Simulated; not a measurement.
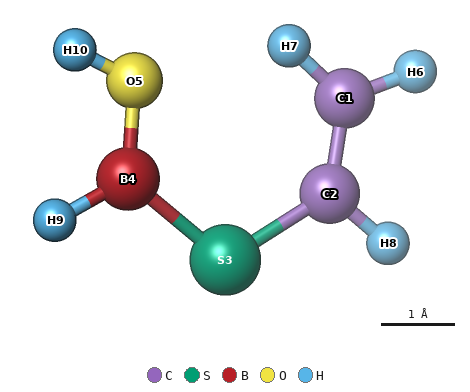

Fig. 1: The structure (ball-and-stick view, seen at a tilt; atoms are numbered from 1 in the order of the input). Bond lengths as drawn: B–H 1.20 Å, B–O 1.35 Å, B–S 1.80 Å, C–C 1.33 Å, C–H 1.08 to 1.09 Å, C–S 1.76 Å and H–O 0.96 Å.

**What a change does: single-point calculation on C2H5BOS**

System: C2H5BOS.
Method of the first run: RKS PBE-D4/def2-TZVPP.

The geometry comes from this level: PBE0-D4/def2-TZVP. Text and figures count atoms from 1; the logs count them from 0 in places.

**The input, the first run**
```yaml
crystal:
  periodic: [false, false, false]
  atoms:
    - {symbol: C, position_ang: [-0.624923, -0.280492, -1.502928]}
    - {symbol: C, position_ang: [-0.615223, -1.225435, -0.571738]}
    - {symbol: S, position_ang: [-0.012633, -1.187915, 1.079183]}
    - {symbol: B, position_ang: [0.677764, 0.425527, 1.458153]}
    - {symbol: O, position_ang: [0.725473, 1.465103, 0.590997]}
    - {symbol: H, position_ang: [-1.049222, -0.506029, -2.474719]}
    - {symbol: H, position_ang: [-0.227524, 0.710162, -1.338606]}
    - {symbol: H, position_ang: [-1.028100, -2.206447, -0.788582]}
    - {symbol: H, position_ang: [1.105780, 0.509555, 2.574743]}
    - {symbol: H, position_ang: [1.131710, 2.244869, 0.976497]}
basis:
  gaussian: {orbitals: def2-TZVPP}
hamiltonian: {xc: pbe, dispersion: d4}
output: {forces: true, orbitals: {seedname: orbitals}}
```

Launched with:
```bash
dft run in.yaml --threads 4 --pin off --events-out ev --progress --plain --max-ram 10444MiB
```

Hardware: 4 threads of Arm Neoverse V1, 23 GiB of memory available, shared host.

**Output (the first run)**
```
Functional definition: PBE
  parameter kappa = 0.804
  parameter beta = 0.06672455060314922
  exchange = pbe_x(kappa = kappa, mu = beta*pi^2/3)
  correlation = pbe_c(beta = beta)
1259 factors; their error is unknown
mean field evaluation 1: about -15691.7113 eV, gradient 8.5e1 eV
mean field evaluation 2: about -15636.9439 eV, gradient 1.7e2 eV
mean field evaluation 4: about -15706.2800 eV, gradient 1.8e1 eV
mean field evaluation 8: about -15706.8979 eV, gradient 2.6e-1 eV
mean field evaluation 16: about -15706.8806 eV, gradient 4.6e-4 eV
mean field -15706.88057452 eV, -577.2172146075 hartree, gradient 1.9e-5 eV, S^2 0.000000; 0 other end points of the search recorded, 0 dependent functions left out
the calculation of the forces begins
reference -15706.88061657 eV, -577.2172161528 hartree; 23, 23 occupied and 213, 213 virtual orbitals, 1259 factors
Total energy: -15707.09615475 eV, -577.2251370347 hartree
Atom 0 at    -0.624923    -0.280492    -1.502928 Å, force    -0.007060     0.300759    -0.307495 eV/Å
Atom 1 at    -0.615223    -1.225435    -0.571738 Å, force     0.008211    -0.265233     0.276763 eV/Å
Atom 2 at    -0.012633    -1.187915     1.079183 Å, force     0.011225    -0.170413     0.195170 eV/Å
Atom 3 at     0.677764     0.425527     1.458153 Å, force     0.016530    -0.235159     0.272683 eV/Å
Atom 4 at     0.725473     1.465103     0.590997 Å, force    -0.169694     0.049461    -0.522207 eV/Å
Atom 5 at    -1.049222    -0.506029    -2.474719 Å, force    -0.086665    -0.034143    -0.209803 eV/Å
Atom 6 at    -0.227524     0.710162    -1.338606 Å, force     0.075562     0.207773     0.012560 eV/Å
Atom 7 at    -1.028100    -2.206447    -0.788582 Å, force    -0.089494    -0.223204    -0.036682 eV/Å
Atom 8 at     1.105780     0.509555     2.574743 Å, force     0.047845    -0.000488     0.134411 eV/Å
Atom 9 at     1.131710     2.244869     0.976497 Å, force     0.193540     0.370648     0.184600 eV/Å
Dipole moment:     0.094017     0.324144    -0.049215 e Å
```

The input of the second run differs as follows (lines with − go, lines with + come):
```diff
-hamiltonian: {xc: pbe, dispersion: d4}
+hamiltonian: {xc: r2scan, dispersion: d4}
```

Predict how the results change.

The total energies belong to different models, so their difference says nothing on which is more stable or more accurate. The largest force goes from 0.551 to 0.268 eV/Å. The HOMO goes from −5.72 to −5.91 eV. The LUMO goes from −1.63 to −1.40 eV. The dipole moment goes from 1.64 to 1.70 D. On the same kind of shared host the second run took about 2 times as long.

**Output (the second run)**
```
Functional definition: r2SCAN
  parameter k0 = 0.174
  parameter k1 = 0.065
  parameter a1 = 4.9479
  exchange = r2scan_x(k0 = k0, k1 = k1, a1 = a1)
  correlation = r2scan_c
1259 factors; their error is unknown
mean field evaluation 1: about -15702.0795 eV, gradient 7.7e1 eV
mean field evaluation 2: about -15671.7184 eV, gradient 1.4e2 eV
mean field evaluation 4: about -15714.0066 eV, gradient 1.1e1 eV
mean field evaluation 8: about -15714.2401 eV, gradient 1.3e-1 eV
mean field evaluation 16: about -15714.2240 eV, gradient 9.7e-3 eV
mean field -15714.22399861 eV, -577.4870804652 hartree, gradient 2.5e-5 eV, S^2 0.000000; 0 other end points of the search recorded, 0 dependent functions left out
the calculation of the forces begins
reference -15714.22401074 eV, -577.4870809112 hartree; 23, 23 occupied and 213, 213 virtual orbitals, 1259 factors
Total energy: -15714.27654358 eV, -577.4890114572 hartree
Atom 0 at    -0.624923    -0.280492    -1.502928 Å, force     0.009513     0.206318    -0.170764 eV/Å
Atom 1 at    -0.615223    -1.225435    -0.571738 Å, force    -0.049497    -0.182940     0.036360 eV/Å
Atom 2 at    -0.012633    -1.187915     1.079183 Å, force     0.009797    -0.054212     0.079468 eV/Å
Atom 3 at     0.677764     0.425527     1.458153 Å, force     0.045042    -0.075027     0.198287 eV/Å
Atom 4 at     0.725473     1.465103     0.590997 Å, force    -0.011198     0.118072    -0.145149 eV/Å
Atom 5 at    -1.049222    -0.506029    -2.474719 Å, force     0.004523    -0.002713     0.015335 eV/Å
Atom 6 at    -0.227524     0.710162    -1.338606 Å, force    -0.015419    -0.031858    -0.012667 eV/Å
Atom 7 at    -1.028100    -2.206447    -0.788582 Å, force     0.000870    -0.002983     0.005486 eV/Å
Atom 8 at     1.105780     0.509555     2.574743 Å, force    -0.007266     0.003435    -0.023512 eV/Å
Atom 9 at     1.131710     2.244869     0.976497 Å, force     0.013635     0.021907     0.017157 eV/Å
Dipole moment:     0.098544     0.336631    -0.048559 e Å
```

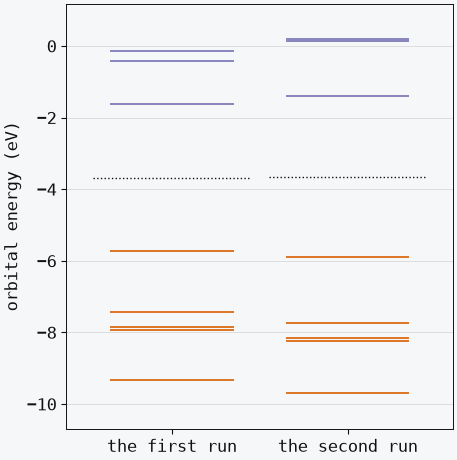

Fig. 2: The five highest filled and three lowest empty orbital energies of the two runs; the dotted lines part filled from empty levels. The HOMO–LUMO gap is 4.08 eV in the first run and 4.51 eV in the second run.

**The two runs side by side**

| quantity | the first run | the second run |
| --- | --- | --- |
| outcome | converged | converged |
| total energy (hartree) | −577.225137 | −577.489011 |
| HOMO (eV) | −5.72 | −5.91 |
| LUMO (eV) | −1.63 | −1.40 |
| dipole moment (D) | 1.64 | 1.70 |
| largest force (eV/Å) | 0.551 | 0.268 |
| basis functions | 236 | 236 |
| wall time (shared host) | 2.4 s | 4.7 s |
